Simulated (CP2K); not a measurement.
**C2H3FO2 (SMILES OC(O)=CF): GFN2-xTB**

Aim: the energy change on altering one bond length of C2H3FO2 at GFN2-xTB, from 2 runs. 

Program for the calculation: CP2K 2026.2.

5 further runs of the same task are left out: 2 that didn't finish, 3 set aside as unsound or not needed.

### Step 1. Starting point

C2H3FO2 has 8 atoms, charge 0, and is taken as a singlet. SMILES: `OC(O)=CF`. The shape is that of a PBE0-D4/def2-TZVP optimisation. This is one conformer, not always the lowest.

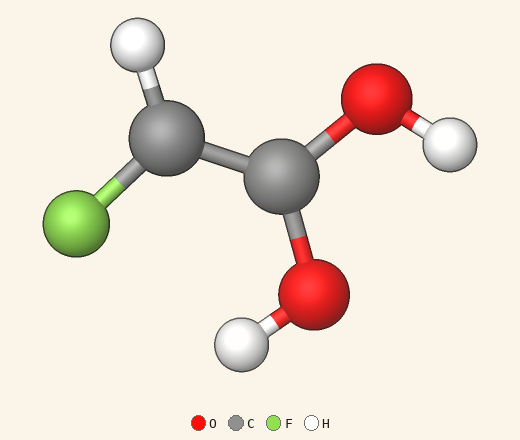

The structure, seen from a chosen angle (oxygen red, carbon grey, fluorine green, hydrogen white).

### Step 2. Energy and gradient at GFN2-xTB

File run.inp:

```
&GLOBAL
 PROJECT_NAME run
 RUN_TYPE ENERGY_FORCE
 PRINT_LEVEL MEDIUM
&END

&FORCE_EVAL
 METHOD QS
 &DFT
  &QS
   METHOD XTB
   EPS_DEFAULT 1.0E-10
   &XTB
    GFN_TYPE TBLITE
    &TBLITE
     METHOD GFN2
    &END
    CHECK_ATOMIC_CHARGES F
   &END
  &END
  &POISSON
   PERIODIC NONE
   POISSON_SOLVER ANALYTIC
  &END
  &SCF
   SCF_GUESS ATOMIC
   EPS_SCF 1.0E-06
   MAX_SCF 150
   ADDED_MOS 2
   &DIAGONALIZATION
    ALGORITHM STANDARD
   &END
   &MIXING
    METHOD DIRECT_P_MIXING
    ALPHA 0.4
   &END
   &SMEAR ON
    METHOD FERMI_DIRAC
    ELECTRONIC_TEMPERATURE [K] 300
   &END
  &END
  &PRINT
   &MOMENTS
    PERIODIC F
    REFERENCE COM
    MAX_MOMENT 1
   &END
   &MO ON
    ENERGIES T
    OCCUPATION_NUMBERS T
    NDIGITS 6
    &EACH
     QS_SCF 0
    &END
    ADD_LAST NUMERIC
   &END
   &HIRSHFELD OFF
   &END
  &END
 &END
 &SUBSYS
  &CELL
   ABC 15.6 15.3 14
   PERIODIC NONE
  &END
  &COORD
   SCALED T
   O    0.52877885   0.57989542   0.50945714
   C    0.50730449   0.49484314   0.51663571
   O    0.56216346   0.44854248   0.57005714
   C    0.43811859   0.45953595   0.47690000
   F    0.38388141   0.51352288   0.42907143
   H    0.48799679   0.60820261   0.46790000
   H    0.61611859   0.47917647   0.57092857
   H    0.41961859   0.39179739   0.47997857
  &END
 &END
 &PRINT
  &FORCES ON
  &END
 &END
&END
```

Started as:

```bash
$ OMP_NUM_THREADS=1 cp2k.psmp -i run.inp -o run.out
```

Standard output (excerpt; [...] marks lines left out):

```text
CP2K| version string:                                       CP2K version 2026.2
[...]
 GLOBAL| Method name                                                        CP2K
[...]
 GLOBAL| Run type                                                   ENERGY_FORCE
[...]
                             - Atoms:                                          8
[...]
                             - Spherical basis functions:                     23
[...]
 Number of electrons:                                                         30
[...]
  *** SCF run converged in    13 steps ***
[...]
  Fermi energy:                                                -0.23151912481954
[...]
 TB_DIPOLE| Moment [Debye]          1.71734685       0.28394372       0.14825043
 TB_DIPOLE| Derivative [a.u.]       0.00000000       0.00000000       0.00000000
[...]
 ENERGY| Total FORCE_EVAL ( QS ) energy [hartree]            -18.647413609861690
 FORCES| Atomic forces [hartree/bohr]
 FORCES|   Atom     x               y               z               |f|
 FORCES|      1  1.11021378E-03  6.37067169E-03 -4.37104900E-03   7.80538927E-03
 FORCES|      2 -4.20683452E-04 -3.64983422E-03  4.03164755E-03   5.45458031E-03
 FORCES|      3  1.25208576E-03 -7.96519762E-03 -1.36798093E-03   8.17823108E-03
 FORCES|      4  7.73924839E-04 -5.44001128E-03  1.99753801E-03   5.84660932E-03
 FORCES|      5 -3.94803876E-03  5.16877448E-04 -3.58624439E-03   5.35866785E-03
 FORCES|      6 -6.03260410E-04  3.50244145E-03  3.53522773E-04   3.57155394E-03
 FORCES|      7  2.24336909E-03  2.62550706E-03  3.12449309E-03   4.65708591E-03
 FORCES|      8 -4.07610840E-04  4.03954548E-03 -1.81927102E-04   4.06413235E-03
 FORCES| Sum     1.11076513E-16 -3.90312782E-17  6.93889390E-18
 FORCES| Total atomic force                                       1.17938885E-16
[...]
```

It took 0.47 s on 1 thread of Arm Neoverse N1, shared host; peak memory 0.14 GiB.

### Step 3. The distorted shape, same level

File job.inp:

```
&GLOBAL
  PROJECT job
  RUN_TYPE ENERGY_FORCE
  PRINT_LEVEL MEDIUM
&END GLOBAL

&FORCE_EVAL
  METHOD QUICKSTEP
  &DFT
    &QS
      METHOD XTB
      EPS_DEFAULT 1.0E-10
      &XTB
        GFN_TYPE TBLITE
        &TBLITE
          METHOD GFN2
        &END TBLITE
        CHECK_ATOMIC_CHARGES F
      &END XTB
    &END QS
    &POISSON
      PERIODIC NONE
      POISSON_SOLVER ANALYTIC
    &END POISSON
    &SCF
      SCF_GUESS ATOMIC
      EPS_SCF 1.0E-06
      MAX_SCF 150
      ADDED_MOS 2
      &DIAGONALIZATION
        ALGORITHM STANDARD
      &END DIAGONALIZATION
      &MIXING
        METHOD DIRECT_P_MIXING
        ALPHA 0.4
      &END MIXING
      &SMEAR ON
        METHOD FERMI_DIRAC
        ELECTRONIC_TEMPERATURE [K] 300
      &END SMEAR
    &END SCF
    &PRINT
      &MOMENTS
        PERIODIC F
        REFERENCE COM
        MAX_MOMENT 1
      &END MOMENTS
      &MO ON
        ENERGIES T
        OCCUPATION_NUMBERS T
        NDIGITS 6
        &EACH
          QS_SCF 0
        &END EACH
        ADD_LAST NUMERIC
      &END MO
      &HIRSHFELD OFF
      &END HIRSHFELD
    &END PRINT
  &END DFT
  &SUBSYS
    &CELL
      ABC 15.8 15.4 14.1
      PERIODIC NONE
    &END CELL
    &COORD
      SCALED T
      O    0.53524633   0.58288481   0.51333592
      C    0.51404380   0.49838481   0.52046358
      O    0.56820835   0.45238481   0.57350613
      C    0.43207013   0.45629052   0.47311798
      F    0.37851949   0.50992688   0.42562862
      H    0.49498051   0.61100818   0.47207351
      H    0.62148051   0.48281987   0.57437138
      H    0.41380430   0.38899182   0.47617472
    &END COORD
  &END SUBSYS
  &PRINT
    &FORCES ON
    &END FORCES
  &END PRINT
&END FORCE_EVAL
```

Started as:

```bash
$ OMP_NUM_THREADS=1 cp2k.psmp -i job.inp > job.out 2>&1
```

Standard output (excerpt; [...] marks lines left out):

```text
CP2K| version string:                                       CP2K version 2026.2
[...]
 GLOBAL| Method name                                                        CP2K
[...]
 GLOBAL| Run type                                                   ENERGY_FORCE
[...]
                             - Atoms:                                          8
[...]
                             - Spherical basis functions:                     23
[...]
 Number of electrons:                                                         30
[...]
  *** SCF run converged in    15 steps ***
[...]
  Fermi energy:                                                -0.27609735521279
[...]
 TB_DIPOLE| Moment [Debye]          2.05396083       0.51329031       0.31380437
 TB_DIPOLE| Derivative [a.u.]       0.00000000       0.00000000       0.00000000
[...]
 ENERGY| Total FORCE_EVAL ( QS ) energy [hartree]            -18.598208870399858
 FORCES| Atomic forces [hartree/bohr]
 FORCES|   Atom     x               y               z               |f|
 FORCES|      1 -9.07890932E-03 -1.99940191E-03 -9.51325662E-03   1.33013629E-02
 FORCES|      2 -1.09761943E-01 -5.83001322E-02 -5.05700224E-02   1.34178675E-01
 FORCES|      3 -1.01114638E-02 -8.69978804E-03 -8.46812571E-03   1.57999103E-02
 FORCES|      4  1.15063464E-01  5.25695829E-02  5.83899023E-02   1.39328901E-01
 FORCES|      5  6.61542972E-03  1.46725909E-03  3.58853594E-03   7.66774738E-03
 FORCES|      6 -1.41642042E-04  3.67138431E-03  5.98264867E-04   3.72250535E-03
 FORCES|      7  1.92366272E-03  3.14179291E-03  2.80590177E-03   4.63081264E-03
 FORCES|      8  5.49140204E-03  8.14930292E-03  3.16879980E-03   1.03251115E-02
 FORCES| Sum     1.81278603E-16 -2.25514052E-16  1.90819582E-17
 FORCES| Total atomic force                                       2.89970069E-16
[...]
```

Wall time 0.5 s (1 thread of Arm Neoverse N1, shared host); peak memory 0.14 GiB.

### Step 4. Outcome

At GFN2-xTB:

| quantity | value |
| --- | --- |
| first shape: total energy | -18.64741 Eh |
| first shape: dipole moment (from atomic charges alone) | 1.75 D |
| first shape: HOMO energy | -10.54 eV |
| first shape: LUMO energy | -5.40 eV |
| first shape: HOMO–LUMO gap | 5.13 eV |
| first shape: largest force on an atom | 0.421 eV/Å |
| distorted shape: total energy | -18.59821 Eh |
| distorted shape: dipole moment (from atomic charges alone) | 2.14 D |
| distorted shape: HOMO energy | -9.63 eV |
| distorted shape: LUMO energy | -6.62 eV |
| distorted shape: HOMO–LUMO gap | 3.01 eV |
| distorted shape: largest force on an atom | 7.165 eV/Å |
| energy change with the C2–C4 bond stretched from 1.329 to 1.595 Å | 1.339 eV |

In words: With the C2–C4 bond stretched from 1.329 to 1.595 Å the energy rises by 1.34 eV (31 kcal/mol). The first shape isn't relaxed at this level, so the change isn't measured from a minimum. The largest force (first shape) is 0.42 eV/Å: the shape isn't a stationary point for this species at this level. The dipole (first shape) comes from point charges on the atoms alone, without atomic dipoles, so it is partial. The dipole (distorted shape) comes from point charges on the atoms alone, without atomic dipoles, so it is partial.
